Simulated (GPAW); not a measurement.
# 1 ML Co on Nb(001), 3 substrate layers: one coupling from two orders, and a test

Can a spin model with one coupling foretell the energy of a further order of 1 ML Co on Nb(001), 3 substrate layers?

Program: GPAW 26.7.0. Level of theory: PBE; plane waves with GPAW's PAW setups, scalar-relativistic. Results are calculated unless marked as measured.

**1. The starting structure**

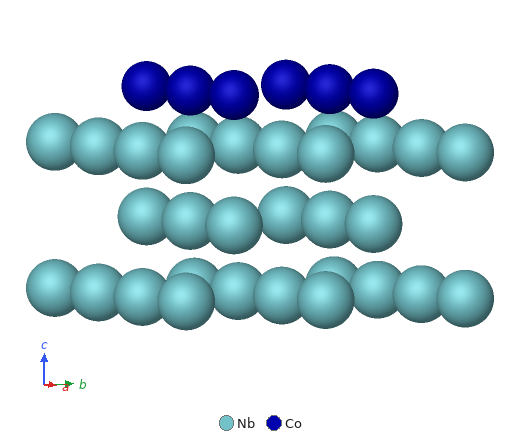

Start, viewed from the side, with the c axis up; niobium teal, cobalt blue. 3×2×1 cells are drawn. Some periodic images of atoms are drawn too.

The cell holds 4 atoms: 3 Nb and 1 Co. Its edges and angles: a = 3.328 Å, b = 3.328 Å, c = 18.633 Å, α = 90.0°, β = 90.0°, γ = 90.0°. pseudomorphic film on the substrate's lattice, hard-sphere layer spacings, unrelaxed, 14 A of vacuum. Vacuum lies along c.

**2. The parallel order**

All energies count from this run.

order1.py

```python
import json
import numpy as np
from ase import Atoms
from ase.parallel import paropen, parprint
from gpaw import GPAW

atoms = Atoms(['Nb', 'Nb', 'Nb', 'Co'],
    cell=[[3.3279, 0.0, 0.0],
         [0.0, 3.3279, 0.0],
         [0.0, 0.0, 18.633329]],
    scaled_positions=[[0.0, 0.0, 0.375671],
         [0.5, 0.5, 0.464971],
         [0.0, 0.0, 0.55427],
         [0.5, 0.5, 0.624329]],
    pbc=True,
    magmoms=[0.0, 0.0, 0.0, 2.0])
atoms.calc = GPAW(mode={'name': 'pw', 'ecut': 500},
    xc='PBE',
    kpts={'size': (10, 10, 1), 'gamma': True},
    occupations={'name': 'fermi-dirac', 'width': 0.05},
    convergence={'density': 1e-05, 'energy': 1e-05},
    maxiter=250,
    symmetry={'tolerance': 1e-4},
    txt='order1.txt')
e = atoms.get_potential_energy(force_consistent=True)
res = {'free_energy': e, 'energy_sigma0': atoms.get_potential_energy(), 'fermi_energy': atoms.calc.get_fermi_level()}
res['moments'] = atoms.get_magnetic_moments().tolist()
res['total'] = atoms.get_magnetic_moment()
parprint('site moments (muB):', np.round(res['moments'], 3))
parprint(f"total moment: {res['total']:.3f} muB")
parprint(f'free energy: {e:.6f} eV')
atoms.calc.write('order1.gpw')
with paropen('results.json', 'w') as f:
    json.dump(res, f)
```

Run with:

```sh
$ OMP_NUM_THREADS=1 mpirun -n 4 gpaw python order1.py > order1.log
```

Output:

```text
site moments (muB): [-0.056  0.032 -0.152  1.141]
total moment: 0.877 muB
free energy: -35.816312 eV

--- order1.txt ---
Input parameters:
  mode=PW(ecut=500),
  convergence={'density': 1e-05, 'energy': 1e-05},
  kpts=MonkhorstPack(size=(10, 10, 1), gamma=True),
  maxiter=250,
  occupations=Occupations(name='fermi-dirac', width=0.05),
  symmetry=Symmetry(tolerance=0.0001),
  xc=XC(name='PBE')

[...]
|         18 |        -0.419 |     1.000 |         0.204 |     1.000 |
[...]
|         27 |         1.992 |     0.000 |         1.927 |     0.000 |
|         28 |         1.992 |     0.000 |         1.927 |     0.000 |
|         29 |         2.690 |     0.000 |         2.833 |     0.000 |
|        ... |               |           |               |           |
|         33 |         4.175 |     0.000 |         4.152 |     0.000 |

No gap
No difference between direct/indirect transitions

[key lines of the parts left out:]
Free energy:     -35.816312
Converged in 29 steps
dipole moment: (-24.362519, -24.362519, -0.063478)  # |e|*Ang
Fermi level: 1.044
```

Elapsed: 1.7 min, on 4 MPI ranks of Arm Neoverse V1, shared host; peak memory 1.1 GiB; 7 min of CPU time.

Spin moment in the augmentation sphere by atom:

```tsv
atom	spin moment in the augmentation sphere (μB)
Nb1	-0.06
Nb2	0.03
Nb3	-0.15
Co4	1.14
```

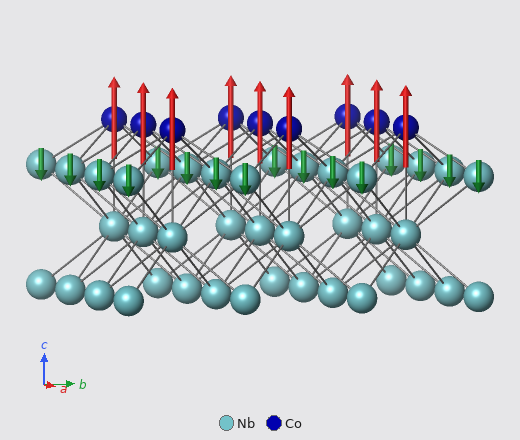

Spin moment in the augmentation sphere as arrows, the longest 1.14 μB. Up and down stand for the sign. Arrows give size and sign along the axis of quantisation, drawn up and down the page. Each arrow also spans its atom, so small moments look longer than they are. The two directions have two colours. 3×3×1 cells are drawn. Some periodic images of atoms are drawn too.

This step gave:

| Property | Result |
| --- | --- |
| magnetization | 0.8769 μB |
| final state | ferromagnetic |

After 29 cycles the largest moment stands at 1.14 μB.

**3. The orders used for the fit**

The other orders were run with the same settings, on meshes that hold the same points. Free energies (smearing 0.05 eV, its entropy term included) are divided by the number of Co atoms; q is in fractions of the reciprocal vectors of the first run's cell.

```tsv
order	atoms	mesh	free energy (eV)	eV per Co	largest moment (μB)
F +	4	10×10×1	-35.8163	-35.8163	1.14
AF q=(1/2,1/2,0) +-	8	5×10×1	-71.6861	-35.8431	1.30
```

**4. Counting neighbours**

With E = −Σ J e_i·e_j over ordered pairs of unit vectors, turning a neighbour from parallel to opposed costs 2J a Co atom. So an order lies 2 Σ n J over the parallel one, n being the opposed neighbours in each shell.

```tsv
shell	distance (Å)	neighbours	opposed in AF q=(1/2,1/2,0) +-	opposed in AF q=(0,1/2,0) +-
J1	3.33	4	4	2
J2	4.71	4	0	4
```

Only J1 is kept.

**5. Solving**

```
2 × 4 × J1 = -26.75 meV    (AF q=(1/2,1/2,0) +-)
J1 = -3.34 meV
```

**6. The test**

The couplings now give the orders that were left out:

```
2 × 2 × (-3.34) = -13.36 meV    (AF q=(0,1/2,0) +-)
```

The runs themselves:

```tsv
order	atoms	mesh	free energy (eV)	eV per Co	largest moment (μB)	over the parallel order (meV)	foretold (meV)
AF q=(0,1/2,0) +-	8	10×5×1	-71.6288	-35.8144	1.11	+1.93	-13.36
```

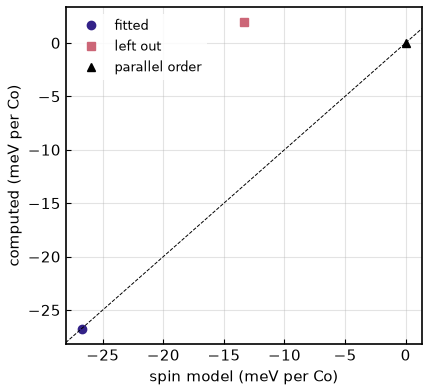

Computed energies of the orders against the model; the dashed line marks agreement.

**7. One more shell**

The miss asks for the next shell, which takes one more order into the fit and leaves none for a test.

```
2 × 4 × J1 = -26.75 meV    (AF q=(1/2,1/2,0) +-)
2 × 2 × J1 + 2 × 4 × J2 = +1.93 meV    (AF q=(0,1/2,0) +-)
J1 = -3.34 meV
J2 = +1.91 meV
```

**8. Results**

- J1 (Co–Co at 3.33 Å): -3.34 meV
- largest miss on the orders left out: 15 meV
- J1 with 2 shells: -3.34 meV
- J2 with 2 shells: 1.91 meV

What this shows: The model misses the order left out by 15 meV, 53 % of the span of the orders, so it fails: these couplings alone don't describe the crystal. With the next shell added the couplings are J1 = -3.34 and J2 = +1.91 meV, untested. The first dropped shell that the test feels is J2 at 4.71 Å. The site moments spread by 15 % over the orders, so moments are not rigid and part of the miss lies outside a spin model. In a metal couplings reach far, and the mesh was not tested. The couplings are effective ones: further shells with opposed neighbours are folded into them or show in the miss. No mean-field temperature is given: it needs a model that holds, an unfrustrated order and couplings in all three dimensions.

[Logs and program files are shortened in this print: banners, set-up blocks, solver, clock and traceback lines can be left out without a mark of their own.]

[Logs are printed without paths, hosts, clocks, repeated set-up lines and the standing remarks that a program may print on its own settings, such as how far it seeks lower states.]

[Hosts, paths, dates, database ids (printed as entryN), source tags and the programs' standing remarks are cut or masked in the printed files.]

[Where a cell is said to come from a database of computed structures, the database is the Materials Project.]
